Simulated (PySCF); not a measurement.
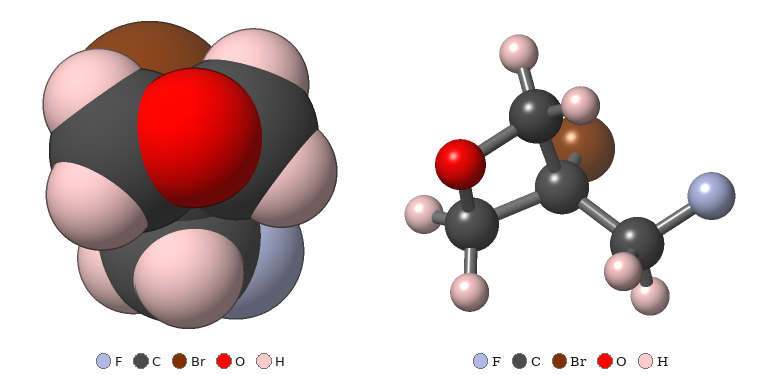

Two views of one molecule.

Computed geometry: GFN2-xTB optimisation. No frequency run is at hand to confirm it as a minimum.

Question: Count the atoms of each element.

Answer: C4H6BrFO, 13 atoms: 4 carbon, 6 hydrogen, 1 bromine, 1 fluorine and 1 oxygen.

Question: Name some functional groups or characteristic bonds that it holds.

Answer: Among them: ether, C–F bond, C–Br bond.

Question: Give a SMILES string for it.

Answer: FCC1(Br)COC1

Question: Give the symmetry (Schoenflies symbol).

Answer: C1.

More results for the same structure follow; atom numbers are the same in all pictures, views and colours differ.

## Spin–spin coupling

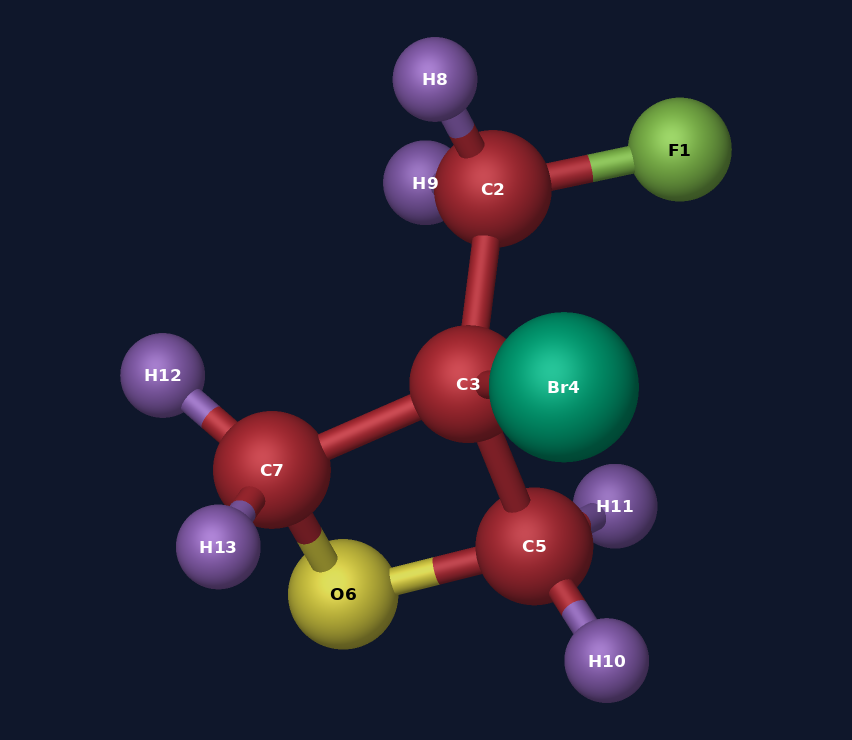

No frequency run is at hand to confirm it as a minimum. Properties computed with B3LYP/pcJ-1 (pcSseg-1 on Br) indirect spin-spin coupling, non-relativistic, gas phase (PySCF 2.14.0). Isotopes: 13C, 19F, 1H, 17O.

Give the spin–spin coupling constants of these pairs, with the number of bonds between them: F1/C2, F1/C3, F1/H8, F1/H9, F1/C7, F1/C5.

| pair | bonds apart | J (Hz) |
| --- | --- | --- |
| F1, C2 | 1 | −235.5 |
| F1, C3 | 2 | 17.6 |
| F1, H8 | 2 | 52.2 |
| F1, H9 | 2 | 52.8 |
| F1, C7 | 3 | 5.7 |
| F1, C5 | 3 | 6.2 |

Density functionals are unreliable for couplings to fluorine, so those rows may be far off.

## Dipole moment

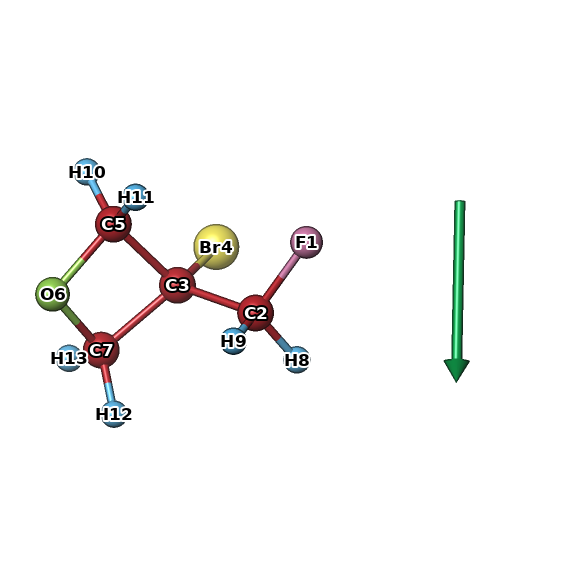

The arrow beside the molecule shows the direction of the dipole moment, from the negative to the positive end (its length means nothing). No frequency run is at hand to confirm it as a minimum. Level of theory: B3LYP/pcJ-1 (pcSseg-1 on Br), gas phase (PySCF 2.14.0).

Question: How large is the dipole moment?

Answer: 1.57 D; it points from the side of H10 to the side of H12 (the outermost atoms at the two ends).

## Electronic properties

No frequency run is at hand to confirm it as a minimum. Level of theory: CAM-B3LYP/def2-SVPD, gas phase (PySCF 2.14.0). Excitations: vertical, linear response.

Question: Estimate the brightest of the 8 lowest singlets.

Answer: 7.94 eV.

Question: Estimate the LUMO energy (Kohn–Sham orbital).

Answer: 0.41 eV.

Question: Give the HOMO energy (Kohn–Sham orbital) at this level.

Answer: −9.38 eV.

Question: Give the mean static polarisability at this level.

Answer: 71.2 bohr³.

## Quadrupole coupling

No frequency run is at hand to confirm it as a minimum. Electric field gradients from the ground-state density, B3LYP/pcJ-1 (pcSseg-1 on Br) (PySCF 2.14.0), non-relativistic apart from any core potentials.

Give the largest field-gradient component, the quadrupole coupling constant and the asymmetry for 79Br at Br4 (Q = 313 mb), 17O at O6 (Q = −25.6 mb), 2H at H8 (Q = 2.86 mb), 2H at H9 (Q = 2.86 mb).

| atom | V_zz (a.u.) | e²qQ/h (MHz) | η |
| --- | --- | --- | --- |
| Br4 | 7.836 | 576.3 | 0.02 |
| O6 | −2.079 | 12.51 | 0.78 |
| H8 | 0.275 | 0.185 | 0.07 |
| H9 | 0.273 | 0.184 | 0.07 |

The geometry is semi-empirical. Around Br such bond lengths and angles can be off by a tenth of an ångström or more and by several degrees, and values that hang on the shape move with them.

Of two timed runs behind this (inputs of 13 atoms), the shorter needed 94 s of wall time and the longer 2.1 min, on one thread of Arm Neoverse N1. Of these: TDDFT CAM-B3LYP/def2-SVPD, 94 s. The hosts were shared with other jobs, which can slow a run.
